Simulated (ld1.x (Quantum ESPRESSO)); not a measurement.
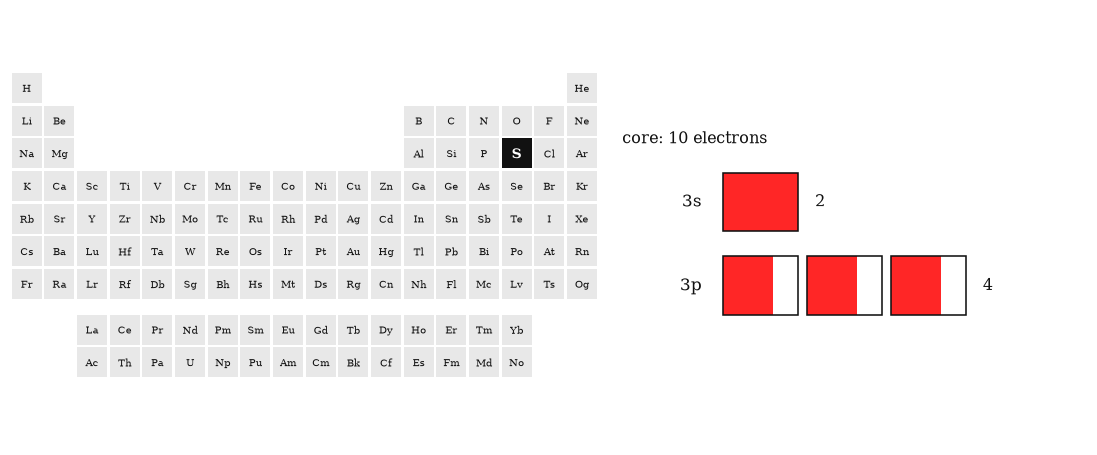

*Left, the place of sulfur in the periodic table; right, the valence shells of the reference configuration: a box for each of the 2l + 1 orbitals, shaded by the share of the shell that is filled, with the electron count at the right.*

## Pseudopotential generation for S (part 1 of 2)

Sulfur (S, Z = 16), core [Ne], reference valence 3s2 3p4, valence charge 6. Computed at this level: PAW potential, PW91, scalar-relativistic, made with ld1.x (Quantum ESPRESSO) 7.5.

Log:
```
     Program LD1 v.7.5
     --------------------------- All-electron run ----------------------------

     S
     scalar relativistic calculation

     atomic number is 16.00
     dft =PW91   lsd =0 sic =0 latt =0  beta=0.20 tr2=1.0E-14
     Exchange-correlation= PW91
                           (   1   4   2   2   0   0   0)
     mesh =1151 r(mesh) =  99.72449 a.u. xmin = -7.00 dx = 0.01250
     1 Ry =  13.60569312 eV, c = 137.03599908

     n l     nl                  e(Ry)          e(Ha)          e(eV)
     1 0     1S 1( 2.00)      -176.9030       -88.4515     -2406.8877
     2 0     2S 1( 2.00)       -15.5661        -7.7830      -211.7875
     2 1     2P 1( 6.00)       -11.5177        -5.7588      -156.7058
     3 0     3S 1( 2.00)        -1.2718        -0.6359       -17.3042
     3 1     3P 1( 4.00)        -0.5186        -0.2593        -7.0555

     final scf error:  9.2E-16 reached in  24 iterations

     Etot =    -798.416447 Ry,    -399.208223 Ha,  -10863.009155 eV

     Ekin =     801.423145 Ry,     400.711572 Ha,   10903.917370 eV
     Encl =   -1903.289725 Ry,    -951.644863 Ha,  -25895.575923 eV
     Eh   =     354.718274 Ry,     177.359137 Ha,    4826.187983 eV
     Exc  =     -51.268140 Ry,     -25.634070 Ha,    -697.538586 eV

     normalization and overlap integrals

     s(1S/1S) =  1.000000  <r> =   0.0969  <r2> =    0.0126  r(max) =   0.0633
     s(2S/2S) =  1.000000  <r> =   0.4791  <r2> =    0.2732  r(max) =   0.3877
     s(2P/2P) =  1.000000  <r> =   0.4425  <r2> =    0.2448  r(max) =   0.3254
     s(3S/3S) =  1.000000  <r> =   1.6929  <r2> =    3.3373  r(max) =   1.4048
     s(3P/3P) =  1.000000  <r> =   2.0706  <r2> =    5.1775  r(max) =   1.6119

     ------------------------ End of All-electron run ------------------------

     --------------------- Generating PAW atomic setup --------------------

      Generating local potential from pseudized AE potential:
      Matching radius rcloc =   1.2000

      Local pseudo, rcloc= 1.194 Estimated cut-off energy=    16.83 Ry

      Computing core charge for nlcc:

       r > 1.26 : true rho core
      Core charge pseudized with two Bessel functions
      Integrated core pseudo-charge :   1.42
      Wfc-us  3S rcutus= 1.194  Estimated cut-off energy=    29.25 Ry
      Wfc-us  3S rcutus= 1.194  Estimated cut-off energy=    32.42 Ry
      Wfc-us  3P rcutus= 1.920  Estimated cut-off energy=    20.87 Ry
      Wfc-us  3P rcutus= 1.920  Estimated cut-off energy=    26.89 Ry
      Wfc-us  3D rcutus= 1.495  Estimated cut-off energy=    47.60 Ry
      Wfc-us  3D rcutus= 1.495  Estimated cut-off energy=    48.34 Ry

     Required augmentation: PSQ   radius:    1.900000

     Q pseudized with Bessel functions
     Expected ecutrho=     245.3150 due to l1=  0   l2=  2

     Estimated PAW energy =  -66.317895 Ryd

     The PAW screened D coefficients
     0.78997     0.97929     0.00000     0.00000     0.00000     0.00000
     0.97929     1.20241     0.00000     0.00000     0.00000     0.00000
     0.00000     0.00000     0.60355     0.53112     0.00000     0.00000
     0.00000     0.00000     0.53112     0.48195     0.00000     0.00000
     0.00000     0.00000     0.00000     0.00000    -0.09957    -0.10331
     0.00000     0.00000     0.00000     0.00000    -0.10331    -0.10633

     The PAW descreened D coefficients (US)
     1.24453     1.39859     0.00000     0.00000     0.00000     0.00000
     1.39859     1.56909     0.00000     0.00000     0.00000     0.00000
     0.00000     0.00000     0.36003     0.30614     0.00000     0.00000
     0.00000     0.00000     0.30614     0.27059     0.00000     0.00000
     0.00000     0.00000     0.00000     0.00000     0.05983     0.07184
     0.00000     0.00000     0.00000     0.00000     0.07184     0.08598

     ------------------- End of pseudopotential generation -------------------

     --------------------------- All-electron run ----------------------------

     S
     scalar relativistic calculation

     atomic number is 16.00
     dft = SLA  PW   GGX  GGC   lsd =0 sic =0 latt =0  beta=0.20 tr2=1.0E-14
     Exchange-correlation=  SLA  PW   GGX  GGC
                           (   1   4   2   2   0   0   0)
     mesh =1151 r(mesh) =  99.72449 a.u. xmin = -7.00 dx = 0.01250
     1 Ry =  13.60569312 eV, c = 137.03599908

     n l     nl                  e(Ry)          e(Ha)          e(eV)
     1 0     1S 1( 2.00)      -176.9030       -88.4515     -2406.8877
     2 0     2S 1( 2.00)       -15.5661        -7.7830      -211.7875
     2 1     2P 1( 6.00)       -11.5177        -5.7588      -156.7058
     3 0     3S 1( 2.00)        -1.2718        -0.6359       -17.3042
     3 1     3P 1( 4.00)        -0.5186        -0.2593        -7.0555

     final scf error:  9.2E-16 reached in  24 iterations

     Etot =    -798.416447 Ry,    -399.208223 Ha,  -10863.009155 eV

     Ekin =     801.423145 Ry,     400.711572 Ha,   10903.917370 eV
     Encl =   -1903.289725 Ry,    -951.644863 Ha,  -25895.575923 eV
     Eh   =     354.718274 Ry,     177.359137 Ha,    4826.187983 eV
     Exc  =     -51.268140 Ry,     -25.634070 Ha,    -697.538586 eV

     normalization and overlap integrals

     s(1S/1S) =  1.000000  <r> =   0.0969  <r2> =    0.0126  r(max) =   0.0633
     s(2S/2S) =  1.000000  <r> =   0.4791  <r2> =    0.2732  r(max) =   0.3877
     s(2P/2P) =  1.000000  <r> =   0.4425  <r2> =    0.2448  r(max) =   0.3254
     s(3S/3S) =  1.000000  <r> =   1.6929  <r2> =    3.3373  r(max) =   1.4048
     s(3P/3P) =  1.000000  <r> =   2.0706  <r2> =    5.1775  r(max) =   1.6119

     ------------------------ End of All-electron run ------------------------

     Computing logarithmic derivative in   2.05686
     Computing logarithmic derivative in   2.05686
     Computing the partial wave expansion
     R is outside the sphere for l=    0 j= 0.00
     R is outside the sphere for l=    0 j= 0.00
     R is outside the sphere for l=    1 j= 0.00
     R is outside the sphere for l=    1 j= 0.00
     R is outside the sphere for l=    2 j= 0.00
     R is outside the sphere for l=    2 j= 0.00

     ---------------------- Testing the pseudopotential ----------------------

     S
     scalar relativistic calculation

     atomic number is 16.00   valence charge is  6.00
     dft = SLA  PW   GGX  GGC   lsd =0 sic =0 latt =0  beta=0.20 tr2=1.0E-14
     mesh =1151 r(mesh) =  99.72449 xmin = -7.00 dx = 0.01250

     n l     nl             e AE (Ry)        e PS (Ry)    De AE-PS (Ry)
     1 0     3S   1( 2.00)       -1.27183       -1.27185        0.00001
     2 1     3P   1( 4.00)       -0.51857       -0.51857        0.00000

     eps = 1.9E-15  iter =  4

     Etot =    -798.416447 Ry,    -399.208223 Ha,  -10863.009155 eV
     Etotps =   -66.317926 Ry,     -33.158963 Ha,    -902.301343 eV

     Ekin =      26.371431 Ry,      13.185715 Ha,     358.801594 eV
     Encl =     -58.283919 Ry,     -29.141960 Ha,    -792.993117 eV
     Ehrt =      16.862701 Ry,       8.431350 Ha,     229.428729 eV
     Ecxc =     -51.268138 Ry,     -25.634069 Ha,    -697.538549 eV
     (Ecc =      -1.739250 Ry,      -0.869625 Ha,     -23.663705 eV)

     ---------------------- End of pseudopotential test ----------------------
```

Output of the test run (extracts):
```
     ---------------------- Testing the pseudopotential ----------------------

     S
     scalar relativistic calculation

     atomic number is 16.00   valence charge is  6.00
     dft =SLA  PW   GGX  GGC   lsd =0 sic =0 latt =0  beta=0.20 tr2=1.0E-14
     mesh =1151 r(mesh) =  99.72449 xmin = -7.00 dx = 0.01250

     n l     nl             e AE (Ry)        e PS (Ry)    De AE-PS (Ry)
     1 0     3S   1( 2.00)       -1.27183       -1.27185        0.00001
     2 1     3P   1( 4.00)       -0.51857       -0.51857        0.00000

     eps = 2.0E-16  iter =  4

     Etot =    -798.416446 Ry,    -399.208223 Ha,  -10863.009155 eV
     Etotps =   -66.317925 Ry,     -33.158963 Ha,    -902.301339 eV

     Ekin =      26.371431 Ry,      13.185716 Ha,     358.801597 eV
     Encl =     -58.283919 Ry,     -29.141960 Ha,    -792.993116 eV
     Ehrt =      16.862701 Ry,       8.431350 Ha,     229.428729 eV
     Ecxc =     -51.268138 Ry,     -25.634069 Ha,    -697.538549 eV
     (Ecc =      -1.739250 Ry,      -0.869625 Ha,     -23.663705 eV)

     ---------------------- End of pseudopotential test ----------------------

     ---------------------- Testing the pseudopotential ----------------------

     S
     scalar relativistic calculation

     atomic number is 16.00   valence charge is  6.00
     dft =SLA  PW   GGX  GGC   lsd =0 sic =0 latt =0  beta=0.20 tr2=1.0E-14
     mesh =1151 r(mesh) =  99.72449 xmin = -7.00 dx = 0.01250

     n l     nl             e AE (Ry)        e PS (Ry)    De AE-PS (Ry)
     1 0     3S   1( 2.00)       -2.03487       -2.03512        0.00026
     2 1     3P   1( 3.00)       -1.23862       -1.23877        0.00015

     eps = 2.5E-15  iter = 11

     Etot =    -797.547678 Ry,    -398.773839 Ha,  -10851.188959 eV
     Etotps =   -65.449042 Ry,     -32.724521 Ha,    -890.479578 eV
     dEtot_ae =       0.868768 Ry
     dEtot_ps =       0.868883 Ry,   Delta E=      -0.000115 Ry

     Ekin =      25.332589 Ry,      12.666295 Ha,     344.667436 eV
     Encl =     -52.808696 Ry,     -26.404348 Ha,    -718.498908 eV
     Ehrt =      12.639277 Ry,       6.319639 Ha,     171.966128 eV
     Ecxc =     -50.612213 Ry,     -25.306106 Ha,    -688.614234 eV
     (Ecc =      -1.739250 Ry,      -0.869625 Ha,     -23.663705 eV)

     ---------------------- End of pseudopotential test ----------------------

     ---------------------- Testing the pseudopotential ----------------------

     S
     scalar relativistic calculation

     atomic number is 16.00   valence charge is  6.00
     dft =SLA  PW   GGX  GGC   lsd =0 sic =0 latt =0  beta=0.20 tr2=1.0E-14
     mesh =1151 r(mesh) =  99.72449 xmin = -7.00 dx = 0.01250

     n l     nl             e AE (Ry)        e PS (Ry)    De AE-PS (Ry)
     1 0     3S   1( 2.00)       -2.90040       -2.90148        0.00108
     2 1     3P   1( 2.00)       -2.06154       -2.06241        0.00087

     eps = 6.9E-15  iter = 17

     Etot =    -795.905283 Ry,    -397.952641 Ha,  -10828.843032 eV
     Etotps =   -63.806101 Ry,     -31.903050 Ha,    -868.126224 eV
     dEtot_ae =       2.511164 Ry
     dEtot_ps =       2.511825 Ry,   Delta E=      -0.000661 Ry

     Ekin =      23.286229 Ry,      11.643114 Ha,     316.825280 eV
     Encl =     -45.910008 Ry,     -22.955004 Ha,    -624.637477 eV
     Ehrt =       8.646072 Ry,       4.323036 Ha,     117.635796 eV
     Ecxc =     -49.828393 Ry,     -24.914196 Ha,    -677.949823 eV
     (Ecc =      -1.739250 Ry,      -0.869625 Ha,     -23.663705 eV)

     ---------------------- End of pseudopotential test ----------------------

     ---------------------- Testing the pseudopotential ----------------------

     S
     scalar relativistic calculation

     atomic number is 16.00   valence charge is  6.00
     dft =SLA  PW   GGX  GGC   lsd =0 sic =0 latt =0  beta=0.20 tr2=1.0E-14
     mesh =1151 r(mesh) =  99.72449 xmin = -7.00 dx = 0.01250

     n l     nl             e AE (Ry)        e PS (Ry)    De AE-PS (Ry)
     1 0     3S   1( 2.00)       -3.84586       -3.84910        0.00324
     2 1     3P   1( 1.00)       -2.96670       -2.96967        0.00297

     eps = 7.9E-15  iter = 14

     Etot =    -793.397480 Ry,    -396.698740 Ha,  -10794.722644 eV
     Etotps =   -61.296391 Ry,     -30.648195 Ha,    -833.979883 eV
     dEtot_ae =       5.018966 Ry
     dEtot_ps =       5.021534 Ry,   Delta E=      -0.002568 Ry

     Ekin =      20.065200 Ry,      10.032600 Ha,     273.000949 eV
     Encl =     -37.591048 Ry,     -18.795524 Ha,    -511.452260 eV
     Ehrt =       5.178499 Ry,       2.589249 Ha,      70.457063 eV
     Ecxc =     -48.949041 Ry,     -24.474521 Ha,    -665.985635 eV
     (Ecc =      -1.739250 Ry,      -0.869625 Ha,     -23.663705 eV)

     ---------------------- End of pseudopotential test ----------------------

     ---------------------- Testing the pseudopotential ----------------------

     S
     scalar relativistic calculation

     atomic number is 16.00   valence charge is  6.00
     dft =SLA  PW   GGX  GGC   lsd =0 sic =0 latt =0  beta=0.20 tr2=1.0E-14
     mesh =1151 r(mesh) =  99.72449 xmin = -7.00 dx = 0.01250

     n l     nl             e AE (Ry)        e PS (Ry)    De AE-PS (Ry)
     1 0     3S   1( 2.00)       -1.63858       -1.63867        0.00009
     2 1     3P   1( 3.50)       -0.86397       -0.86401        0.00004

     eps = 7.3E-15  iter =  9

     Etot =    -798.072160 Ry,    -399.036080 Ha,  -10858.324894 eV
     Etotps =   -65.973604 Ry,     -32.986802 Ha,    -897.616607 eV
     dEtot_ae =       0.344287 Ry
     dEtot_ps =       0.344321 Ry,   Delta E=      -0.000035 Ry

     Ekin =      25.967482 Ry,      12.983741 Ha,     353.305587 eV
     Encl =     -55.728256 Ry,     -27.864128 Ha,    -758.221555 eV
     Ehrt =      14.745942 Ry,       7.372971 Ha,     200.628763 eV
     Ecxc =     -50.958771 Ry,     -25.479386 Ha,    -693.329403 eV
     (Ecc =      -1.739250 Ry,      -0.869625 Ha,     -23.663705 eV)

     ---------------------- End of pseudopotential test ----------------------
```

(Continued in part 2.) Outcome of the run: generated, with a ghost state.

Timing: the run behind this took 1.2 s of wall time on one thread (processor not recorded).
